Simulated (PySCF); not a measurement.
# C₇H₉F: runs on many settings

Which settings matter for C₇H₉F (`CC1=C(F)[C@@H]2C[C@@H]2C1`)?

The runs use PySCF 2.14.0, with density-fitted response routines of our own; the level of theory stands in each step. All values are computed, except where a source is named. Atoms count from 0, in the outputs and in this text.

### Step 1. The starting structure

17 atoms, charge 0, multiplicity 1; geometry from: GFN2-xTB.

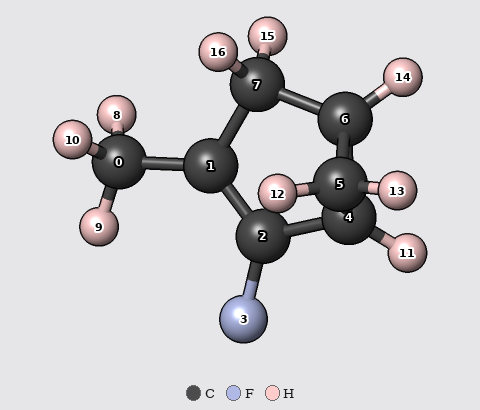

The starting geometry (carbon dark grey, fluorine light blue, hydrogen pink), atoms numbered.

### Step 2. Nuclear shieldings: OLYP/pcSseg-1

What the job is given:

```
{"job": {"kind": "nmr", "xc": "OLYP", "basis": "pcSseg-1", "pop": false, "scf": {"conv": 1e-07, "damp": 0.2}}, "charge": 0, "multiplicity": 1}
C      2.302953     0.111224     0.587325
C      0.902384     0.131224     0.082380
C      0.115661     1.185683    -0.111581
F      0.464219     2.473047     0.089504
C     -1.245763     0.842191    -0.574509
C     -2.027426    -0.006676     0.395133
C     -1.223372    -0.662598    -0.683079
C      0.171527    -1.132330    -0.302171
H      2.961504    -0.366976    -0.137784
H      2.653060     1.123861     0.770051
H      2.363389    -0.455941     1.516320
H     -1.754582     1.503636    -1.258471
H     -1.674190    -0.070237     1.413261
H     -3.102299    -0.013686     0.298126
H     -1.735119    -1.185955    -1.476572
H      0.670455    -1.619742    -1.143809
H      0.150600    -1.844696     0.525969
```

Level: GIAO OLYP/pcSseg-1 NMR shielding, non-relativistic, gas phase.

The run is started by

```sh
OMP_NUM_THREADS=1 python probes_run.py task.json out
```

One launch serves the whole session: the jobs run in the order shown.

The program printed:

```text
damping 0.20 in the first 6 cycles
final grid: 138408 points
cycle   1  E = -371.6785388256  dE =  1.030e+00  |g| = 6.436e-01  |ddm| = 3.835e+00
cycle   2  E = -371.6765392571  dE =  2.000e-03  |g| = 6.726e-01  |ddm| = 1.294e+00
cycle   3  E = -371.6157458493  dE =  6.079e-02  |g| = 8.307e-01  |ddm| = 1.313e+00
cycle   4  E = -371.4130165808  dE =  2.027e-01  |g| = 1.206e+00  |ddm| = 1.730e+00
cycle   5  E = -371.0248816639  dE =  3.881e-01  |g| = 1.668e+00  |ddm| = 2.580e+00
cycle   6  E = -366.8396829670  dE =  4.185e+00  |g| = 4.243e+00  |ddm| = 5.766e+00
cycle   7  E = -319.4955241343  dE =  4.734e+01  |g| = 1.018e+01  |ddm| = 1.865e+01
cycle   8  E = -370.2925106327  dE = -5.080e+01  |g| = 2.618e+00  |ddm| = 1.821e+01
cycle   9  E = -371.1729992404  dE = -8.805e-01  |g| = 1.871e+00  |ddm| = 3.911e+00
cycle  10  E = -371.7507321466  dE = -5.777e-01  |g| = 3.396e-01  |ddm| = 2.243e+00
cycle  11  E = -371.7631657132  dE = -1.243e-02  |g| = 2.748e-01  |ddm| = 7.034e-01
cycle  12  E = -371.7783653935  dE = -1.520e-02  |g| = 3.496e-02  |ddm| = 2.739e-01
cycle  13  E = -371.7786926826  dE = -3.273e-04  |g| = 9.354e-03  |ddm| = 6.307e-02
cycle  14  E = -371.7787075331  dE = -1.485e-05  |g| = 4.241e-03  |ddm| = 1.262e-02
cycle  15  E = -371.7787119284  dE = -4.395e-06  |g| = 7.544e-04  |ddm| = 4.783e-03
cycle  16  E = -371.7787120387  dE = -1.104e-07  |g| = 3.369e-04  |ddm| = 1.395e-03
cycle  17  E = -371.7787120564  dE = -1.766e-08  |g| = 2.181e-04  |ddm| = 4.945e-04
converged SCF energy = -371.7787120564

GIAO shielding tensors (ppm)
atom      isotropic    diamagn.    paramagn.     s11        s22        s33       span
  0 C      169.391     243.318     -73.928    151.026    172.442    184.704     33.678
  1 C       74.598     262.807    -188.209     -7.619     79.862    151.551    159.170
  2 C       18.589     248.270    -229.680    -52.424     48.619     59.574    111.998
  3 F      285.388     475.324    -189.936    171.751    278.400    406.012    234.261
  4 C      157.521     253.697     -96.177    116.406    146.812    209.344     92.938
  5 C      163.678     251.808     -88.130    137.071    153.716    200.247     63.176
  6 C      167.022     250.686     -83.664    132.809    156.543    211.714     78.904
  7 C      142.078     245.399    -103.320    127.577    138.190    160.468     32.891
  8 H       30.304      27.825       2.479     26.013     28.230     36.668     10.655
  9 H       29.501      28.779       0.722     24.907     29.109     34.487      9.580
 10 H       30.478      28.227       2.250     25.754     28.440     37.239     11.486
 11 H       29.908      31.838      -1.931     24.141     27.088     38.494     14.353
 12 H       31.705      31.541       0.163     26.162     30.609     38.343     12.180
 13 H       30.882      30.367       0.515     25.568     27.159     39.920     14.352
 14 H       30.149      31.726      -1.577     23.796     27.355     39.297     15.501
 15 H       29.118      30.424      -1.306     24.913     27.500     34.940     10.027
 16 H       29.463      30.232      -0.770     25.431     28.348     34.609      9.178
```

It took 43 s on 1 thread of Intel Xeon Platinum 8488C, shared host; peak memory 0.72 GiB.

The references, computed at this level on geometries of the same kind, shield at (ppm): 1H TMS 31.74, 13C TMS 183.3, 19F CFCl3 147.9. Their shielding less the atom's gives the shift. The references are single molecules in the gas phase, so shifts against H2O, NH3, PH3, H3PO4 or CFCl3 are not on the usual liquid scales and can be off by tens of ppm. Atoms listed in one row are averaged.

```
      atoms                               environment  σ (ppm)  δ (ppm)
         C2           fully substituted alkene carbon     18.6    164.7
         C1           fully substituted alkene carbon     74.6    108.7
         C7                           allylic sp3 CH2    142.1     41.2
         C4                three-membered-ring carbon    157.5     25.8
         C5                three-membered-ring carbon    163.7     19.6
         C6                three-membered-ring carbon    167.0     16.3
         C0                     allylic methyl carbon    169.4     13.9
        H15            hydrogen on an allylic sp3 CH2    29.12     2.62
        H16            hydrogen on an allylic sp3 CH2    29.46     2.28
        H11  hydrogen on a three-membered-ring carbon    29.91     1.83
H8, H9, H10      hydrogen on an allylic methyl carbon    30.09     1.65
        H14  hydrogen on a three-membered-ring carbon    30.15     1.59
        H13  hydrogen on a three-membered-ring carbon    30.88     0.86
        H12  hydrogen on a three-membered-ring carbon    31.70     0.04
         F3                          vinylic fluorine    285.4   -137.5
```

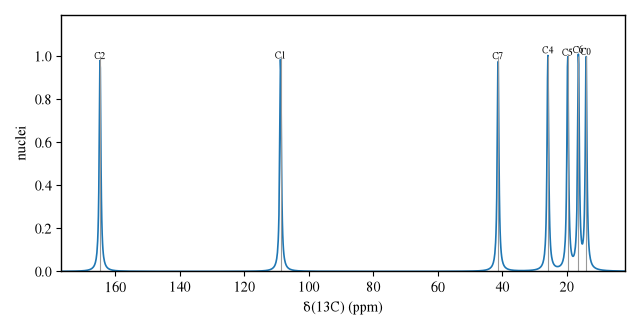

13C lines at the computed shifts, without couplings. Lines are broadened to a width of 0.60 ppm (Lorentzian).

Ring of atoms C1, C2, C4, C6, C7: NICS(0) -7.6, NICS(1) -3.7, NICS(1)zz -0.7 ppm (means of both faces; NICS(1) differs between them: -5.6 and -1.8).

Ring of atoms C4, C5, C6: NICS(0) -41.5, NICS(1) -8.0, NICS(1)zz -22.1 ppm (means of both faces).

In rings of three or four atoms NICS is ruled by the nearby σ bonds, so it says little on aromaticity.

### Step 3. Shielding tensors: PBE0/3-21G

The job, as its differences from that of step 2:

```diff
@@ -1,2 +1,2 @@
-{"job": {"kind": "nmr", "xc": "OLYP", "basis": "pcSseg-1", "pop": false, "scf": {"conv": 1e-07, "damp": 0.2}}, "charge": 0, "multiplicity": 1}
+{"job": {"kind": "nmr", "xc": "PBE0", "basis": "3-21G", "pop": false}, "charge": 0, "multiplicity": 1}
 C      2.302953     0.111224     0.587325
```

Level: GIAO PBE0/3-21G NMR shielding, non-relativistic, gas phase.

The program printed:

```text
coarse grid: 14272 points
cycle   1  E = -369.4318321157  dE =  1.224e+00  |g| = 4.570e-01  |ddm| = 4.237e+00
cycle   2  E = -369.4125711183  dE =  1.926e-02  |g| = 5.773e-01  |ddm| = 1.119e+00
cycle   3  E = -369.4757004633  dE = -6.313e-02  |g| = 7.170e-02  |ddm| = 6.258e-01
cycle   4  E = -369.4768199604  dE = -1.119e-03  |g| = 3.479e-02  |ddm| = 1.390e-01
cycle   5  E = -369.4771000514  dE = -2.801e-04  |g| = 1.068e-02  |ddm| = 4.944e-02
cycle   6  E = -369.4771253661  dE = -2.531e-05  |g| = 1.320e-03  |ddm| = 1.712e-02
cycle   7  E = -369.4771257224  dE = -3.563e-07  |g| = 4.973e-04  |ddm| = 2.561e-03
final grid: 138408 points
cycle   8  E = -369.5123234269  dE = -3.445e-05  |g| = 7.794e-03  |ddm| = 2.330e-02
cycle   9  E = -369.5123167267  dE =  6.700e-06  |g| = 1.009e-02  |ddm| = 2.315e-02
cycle  10  E = -369.5123371105  dE = -2.038e-05  |g| = 1.201e-03  |ddm| = 1.425e-02
cycle  11  E = -369.5123373930  dE = -2.824e-07  |g| = 2.104e-04  |ddm| = 1.555e-03
cycle  12  E = -369.5123374008  dE = -7.778e-09  |g| = 1.262e-04  |ddm| = 3.898e-04
cycle  13  E = -369.5123374046  dE = -3.856e-09  |g| = 1.547e-05  |ddm| = 1.489e-04
cycle  14  E = -369.5123374047  dE = -5.411e-11  |g| = 5.004e-06  |ddm| = 2.702e-05
converged SCF energy = -369.5123374047

GIAO shielding tensors (ppm)
atom      isotropic    diamagn.    paramagn.     s11        s22        s33       span
  0 C      195.262     244.114     -48.852    179.665    196.598    209.524     29.859
  1 C      108.944     246.198    -137.254     35.380    115.595    175.857    140.477
  2 C       60.992     240.888    -179.896     -4.022     87.548     99.450    103.471
  3 F      326.688     466.815    -140.127    220.676    308.113    451.276    230.600
  4 C      186.119     251.230     -65.111    150.331    178.364    229.663     79.332
  5 C      191.186     251.830     -60.644    167.748    184.863    220.946     53.198
  6 C      193.986     244.172     -50.186    163.966    187.971    230.022     66.056
  7 C      174.449     238.276     -63.827    158.179    172.513    192.655     34.477
  8 H       31.714      28.751       2.964     26.809     29.699     38.634     11.825
  9 H       31.080      29.070       2.010     25.664     30.423     37.152     11.488
 10 H       31.897      28.114       3.783     26.600     29.899     39.191     12.591
 11 H       31.511      32.918      -1.407     25.492     27.959     41.081     15.589
 12 H       32.593      28.081       4.512     26.436     31.194     40.149     13.714
 13 H       31.877      33.542      -1.665     26.426     27.368     41.836     15.411
 14 H       31.591      32.341      -0.750     24.979     28.139     41.655     16.676
 15 H       30.634      29.927       0.707     25.405     29.145     37.352     11.947
 16 H       30.880      28.509       2.371     26.078     29.558     37.004     10.926
```

Wall time 7.8 s (1 thread of Intel Xeon Platinum 8488C, shared host); peak memory 0.56 GiB.

In short: δ C2 148.5, C1 100.6, C7 35.1, C4 23.4, H15 2.64, H16 2.39 ppm.

(Continued in part 2 of 2.)
